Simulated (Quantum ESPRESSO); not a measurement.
# BP(110), H on both faces: a series in the number of layers, part 4 of 12

What law, if any, do the results for BP(110), H on both faces follow against the number of layers?

Quantum ESPRESSO 7.5; plane-wave DFT, PBE, GBRV ultrasoft pseudopotentials.

So far. Step 2 (Variable-cell relaxation of the reference):  The last row is no step: it is a fresh SCF in the final cell with a new plane-wave basis, +0 meV from the row before. Step 4 (Relaxation with pw.x, 3 layers): The relaxation lowers the energy by 9 meV an atom.

## 5. SCF with pw.x, 3 layers

A run with the dipole correction and no field is the reference.

The input, m0.f0.in:

```
&control
  prefix = 'm0.f0'
  outdir = './out'
  pseudo_dir = './pseudo'
  calculation = 'scf'
  tprnfor = .true.
  tefield = .true.
  dipfield = .true.
/
&system
  ibrav = 0
  nat = 10
  ntyp = 3
  ecutwfc = 40
  ecutrho = 200
  occupations = 'smearing'
  smearing = 'fd'
  degauss = 0.002
  edir = 3
  emaxpos = 0.97
  eopreg = 0.04
  eamp = 0.0
  nbnd = 18
/
&electrons
  conv_thr = 1e-09
  mixing_beta = 0.4
  electron_maxstep = 120
  mixing_mode = 'plain'
/
ATOMIC_SPECIES
  H   1.0080  h_pbe_v1.4.uspp.F.UPF
  B   10.8100  b_pbe_v1.4.uspp.F.UPF
  P   30.9738  p_pbe_v1.5.uspp.F.UPF
CELL_PARAMETERS angstrom
  4.54541306200000 0.00000000000000 0.00000000000000
  0.00000000000000 3.21512276000000 0.00000000000000
  0.00000000000000 0.00000000000000 21.53769084318572
ATOMIC_POSITIONS crystal
  H   0.425649178200 0.500000000000 0.374279953700
  H   0.854151379900 0.000000000000 0.378549645100
  B   0.002024960100 0.000000000000 0.425274286100
  P   0.243096123200 0.500000000000 0.427887210700
  B   0.505225108000 0.500000000000 0.500000000000
  P   0.753301086600 0.000000000000 0.500000000000
  B   0.002024960100 0.000000000000 0.574725713900
  P   0.243096123200 0.500000000000 0.572112789300
  H   0.854151379900 0.000000000000 0.621450354900
  H   0.425649178200 0.500000000000 0.625720046300
K_POINTS automatic
  4 6 1 0 0 0
```

The run is started by

```
OMP_NUM_THREADS=1 mpirun -n 4 pw.x -nk 2 -in m0.f0.in > m0.f0.out
```

The program printed:

```text
[banner, memory and clock lines left out]
Program PWSCF v.7.5 starts
[citation notice left out]

[...]
bravais-lattice index     =            0
     lattice parameter (alat)  =       8.5896  a.u.
     unit-cell volume          =    2124.0594 (a.u.)^3
     number of atoms/cell      =           10
     number of atomic types    =            3
     number of electrons       =        28.00
     number of Kohn-Sham states=           18
     kinetic-energy cutoff     =      40.0000  Ry
     charge density cutoff     =     200.0000  Ry
     scf convergence threshold =      1.0E-09
     mixing beta               =       0.4000
     number of iterations used =            8  plain     mixing
     Exchange-correlation=  SLA  PW   PBX  PBC
                           (   1   4   3   4   0   0   0)

[...]
PseudoPot. # 1 for H  read from file:
     ./pseudo/h_pbe_v1.4.uspp.F.UPF
     Pseudo is Ultrasoft, Zval =  1.0
     Generated by new atomic code, or converted to UPF format
     Using radial grid of  615 points,  2 beta functions with:
                l(1) =   0
                l(2) =   0
     Q(r) pseudized with  8 coefficients,  rinner =    0.700

     PseudoPot. # 2 for B  read from file:
     ./pseudo/b_pbe_v1.4.uspp.F.UPF
     Pseudo is Ultrasoft + core correction, Zval =  3.0
     Generated by new atomic code, or converted to UPF format
     Using radial grid of  781 points,  4 beta functions with:
                l(1) =   0
                l(2) =   0
                l(3) =   1
                l(4) =   1
     Q(r) pseudized with  8 coefficients,  rinner =    1.100   1.100   1.100

     PseudoPot. # 3 for P  read from file:
     ./pseudo/p_pbe_v1.5.uspp.F.UPF
     Pseudo is Ultrasoft + core correction, Zval =  5.0
     Generated by new atomic code, or converted to UPF format
     Using radial grid of  903 points,  6 beta functions with:
                l(1) =   0
                l(2) =   0
                l(3) =   1
                l(4) =   1
                l(5) =   2
                l(6) =   2
     Q(r) pseudized with  8 coefficients,  rinner =    1.300   1.300   1.300
                                                       1.300   1.300

     atomic species   valence    mass     pseudopotential
     H                 1.00     1.00800     H ( 1.00)
     B                 3.00    10.81000     B ( 1.00)
     P                 5.00    30.97380     P ( 1.00)

     No symmetry found

[...]
number of k points=    14  Fermi-Dirac smearing, width (Ry)=  0.0020
[...]
Dense  grid:   101499 G-vectors     FFT dimensions: (  40,  27, 192)

     Smooth grid:    72613 G-vectors     FFT dimensions: (  36,  25, 180)

     Initial potential from superposition of free atoms

     starting charge      27.9986, renormalised to      28.0000

     negative rho (up, down):  1.461E-04 0.000E+00

     Adding external electric field

     Computed dipole along edir(3) :
        Dipole               -0.0000 Ry au,         -0.0000 Debye
        Dipole field         -0.0000 Ry au,

        Potential amp.        0.0000 Ry
        Total length         39.0723 bohr

     Starting wfcs are   28 randomized atomic wfcs

     per-process dynamical memory:    46.9 Mb

     Self-consistent Calculation

     iteration #  1     ecut=    40.00 Ry     beta= 0.40
     Davidson diagonalization with overlap
     ethr =  1.00E-02,  avg # of iterations =  3.3

     negative rho (up, down):  2.086E-04 0.000E+00

     Adding external electric field

     Computed dipole along edir(3) :
        Dipole               -0.0000 Ry au,         -0.0001 Debye
        Dipole field         -0.0000 Ry au,

        Potential amp.        0.0000 Ry
        Total length         39.0723 bohr

     total energy              =     -70.55533994 Ry
     estimated scf accuracy    <       0.77521830 Ry

     iteration #  2     ecut=    40.00 Ry     beta= 0.40
[...]
negative rho (up, down):  2.730E-04 0.000E+00

[...]
Dipole                0.0003 Ry au,          0.0007 Debye
[...]
total energy              =     -70.57495401 Ry
     estimated scf accuracy    <       0.11689442 Ry

     iteration #  3     ecut=    40.00 Ry     beta= 0.40
[...]
negative rho (up, down):  3.566E-04 0.000E+00

[...]
Dipole               -0.0004 Ry au,         -0.0010 Debye
[...]
total energy              =     -70.58845014 Ry
     estimated scf accuracy    <       0.01440786 Ry

     iteration #  4     ecut=    40.00 Ry     beta= 0.40
[...]
negative rho (up, down):  3.857E-04 0.000E+00

[...]
Dipole                0.0010 Ry au,          0.0025 Debye
[...]
total energy              =     -70.59024208 Ry
     estimated scf accuracy    <       0.00068023 Ry

     iteration #  5     ecut=    40.00 Ry     beta= 0.40
[...]
negative rho (up, down):  4.005E-04 0.000E+00

[...]
Dipole               -0.0012 Ry au,         -0.0031 Debye
[...]
total energy              =     -70.59051139 Ry
     estimated scf accuracy    <       0.00018224 Ry

     iteration #  6     ecut=    40.00 Ry     beta= 0.40
[...]
negative rho (up, down):  4.113E-04 0.000E+00

[...]
Dipole                0.0011 Ry au,          0.0029 Debye
[...]
total energy              =     -70.59063017 Ry
     estimated scf accuracy    <       0.00004914 Ry

[...]
iteration #  9     ecut=    40.00 Ry     beta= 0.40
[...]
negative rho (up, down):  4.218E-04 0.000E+00

[...]
Dipole               -0.0000 Ry au,         -0.0001 Debye
[...]
total energy              =     -70.59063423 Ry
     estimated scf accuracy    <       0.00000072 Ry

     iteration # 10     ecut=    40.00 Ry     beta= 0.40
[...]
negative rho (up, down):  4.228E-04 0.000E+00

[...]
Dipole               -0.0000 Ry au,         -0.0000 Debye
[...]
total energy              =     -70.59063437 Ry
     estimated scf accuracy    <       0.00000002 Ry

     iteration # 11     ecut=    40.00 Ry     beta= 0.40
[...]
negative rho (up, down):  4.234E-04 0.000E+00

[...]
Dipole               -0.0000 Ry au,         -0.0000 Debye
[...]
total energy              =     -70.59063439 Ry
     estimated scf accuracy    <          4.3E-09 Ry

     iteration # 12     ecut=    40.00 Ry     beta= 0.40
[...]
negative rho (up, down):  4.242E-04 0.000E+00

[...]
Dipole                0.0000 Ry au,          0.0000 Debye
[...]
End of self-consistent calculation

          k = 0.0000 0.0000 0.0000 (  9057 PWs)   bands (ev):

   -15.7993 -13.9448 -11.9715  -9.3021  -7.9623  -7.8653  -6.4479  -5.5443
    -5.4936  -4.5422  -2.9771  -2.7489  -2.5877  -1.5005   0.9741   1.5747
     2.2117   2.7189

          k = 0.0000 0.2356 0.0000 (  9094 PWs)   bands (ev):

   -15.4755 -13.6502 -11.7854  -9.2241  -7.9939  -7.6411  -6.2178  -5.9069
    -5.5405  -5.3796  -4.2862  -3.0996  -2.9860  -2.6942   1.4656   2.2179
     2.5256   2.9688

[...]
the Fermi energy is    -0.8250 ev

!    total energy              =     -70.59063439 Ry
     estimated scf accuracy    <          8.1E-10 Ry
     smearing contrib. (-TS)   =      -0.00000000 Ry
     internal energy E=F+TS    =     -70.59063439 Ry

     The total energy is F=E-TS. E is the sum of the following terms:
     one-electron contribution =    -683.76587257 Ry
     hartree contribution      =     347.54288967 Ry
     xc contribution           =     -29.72976859 Ry
     ewald contribution        =     295.36211709 Ry
     electric field correction =       0.00000000 Ry

     convergence has been achieved in  12 iterations

     negative rho (up, down):  4.242E-04 0.000E+00

     Forces acting on atoms (cartesian axes, Ry/au):

     atom    1 type  1   force =     0.00027414    0.00000002   -0.00029724
     atom    2 type  1   force =    -0.00000559   -0.00000001   -0.00040019
     atom    3 type  2   force =    -0.00030813    0.00000002    0.00019317
     atom    4 type  3   force =    -0.00012650   -0.00000003    0.00019977
     atom    5 type  2   force =     0.00056688   -0.00000004    0.00000002
     atom    6 type  3   force =    -0.00023507    0.00000003   -0.00000012
     atom    7 type  2   force =    -0.00030789   -0.00000002   -0.00019328
     atom    8 type  3   force =    -0.00012650   -0.00000000   -0.00019994
     atom    9 type  1   force =    -0.00000544   -0.00000001    0.00040032
     atom   10 type  1   force =     0.00027411    0.00000005    0.00029747

     Total force =     0.001183     Total SCF correction =     0.000033

[...]
```

Run time: 16 s. Hardware: 4 MPI ranks of Arm Neoverse V2, shared host; peak memory 0.45 GiB.

This step gave:

| Property | Result |
| --- | --- |
| Fermi energy | -0.825 eV |
| dipole along the normal | 0 e·Å |
| valence top, on the run's zero | -1.501 eV |
| conduction bottom, on the run's zero | 0.9741 eV |
| gap by band count | 2.475 eV |

## 6. Potential by pp.x, 3 layers

plot_num = 11 writes the bare and Hartree potential, from which vacuum levels or, in a crystal, the mean potential are read.

The input, m0.f0.pot.in:

```
&inputpp
  prefix = 'm0.f0'
  outdir = './out'
  filplot = 'm0.f0.pot.dat'
  plot_num = 11
/
```

The run is started by

```
OMP_NUM_THREADS=1 mpirun -n 4 pp.x -in m0.f0.pot.in > m0.f0.pot.out
```

The program printed:

```text
[banner, memory and clock lines left out]
Program POST-PROC v.7.5 starts

          URL

     ./out/m0.f0.save/

     IMPORTANT: XC functional enforced from input :
     Exchange-correlation= PBE
                           (   1   4   3   4   0   0   0)
     Any further DFT definition will be discarded
     Please, verify this is what you really want

     negative rho (up, down):  4.242E-04 0.000E+00

     Adding external electric field

     Computed dipole along edir(3) :
        Dipole                0.0000 Ry au,          0.0000 Debye
        Dipole field          0.0000 Ry au,

        Potential amp.       -0.0000 Ry
        Total length         39.0723 bohr

     Calling punch_plot, plot_num =  11

     Adding external electric field

     Computed dipole along edir(3) :
        Dipole                0.0000 Ry au,          0.0000 Debye
        Dipole field          0.0000 Ry au,

        Potential amp.       -0.0000 Ry
        Total length         39.0723 bohr

     Writing data to file  m0.f0.pot.dat
     Message from routine chdens:
     namelist plot not found or invalid, exiting
```

Run time: 0.91 s. Hardware: 4 MPI ranks; peak memory 0.11 GiB.

Numbers from this step:

- slope of the potential above: -1.36e-7 eV/Å
- upper vacuum line continued to the top atoms, over the valence top: 4.700 eV
- slope of the potential below: -1.62e-6 eV/Å
- lower vacuum line continued to the bottom atoms, over the valence top: 4.700 eV
- vacuum level at the upper face over the valence top of the mesh: 4.700 eV
- vacuum level at the lower face over the valence top of the mesh: 4.700 eV

Electrostatic potential energy of an electron, with the sawtooth; zero at the highest filled level of the SCF mesh. Table of potential energy, planar mean by z:

| z (Å) | potential energy, planar mean (eV) |
| --- | --- |
| 0 | 4.70 |
| 2 | 4.70 |
| 4 | 4.70 |
| 6 | 4.69 |
| 8 | 1.32 |
| 10 | -2.55 |
| 12 | -8.06 |
| 14 | 3.80 |
| 16 | 4.70 |
| 18 | 4.70 |
| 20 | 4.70 |

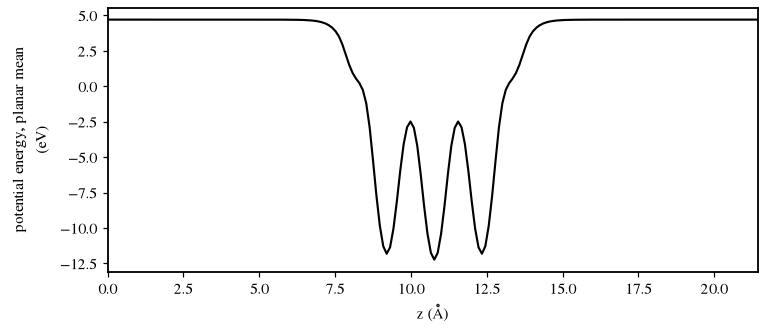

Potential energy, planar mean, plotted against z.

[end of part 4 of 12]

[Logs are printed without paths, hosts, clocks, repeated set-up lines and the standing remarks that a program may print on its own settings, such as how far it seeks lower states.]

[Hosts, paths, dates, database ids (printed as entryN), source tags and the programs' standing remarks are cut or masked in the printed files.]

[Maps of the electrostatic potential energy from the unnamed code leave out the sawtooth potential of an applied field or a dipole correction, so their vacuum need not be flat; planar profiles and work functions include it.]
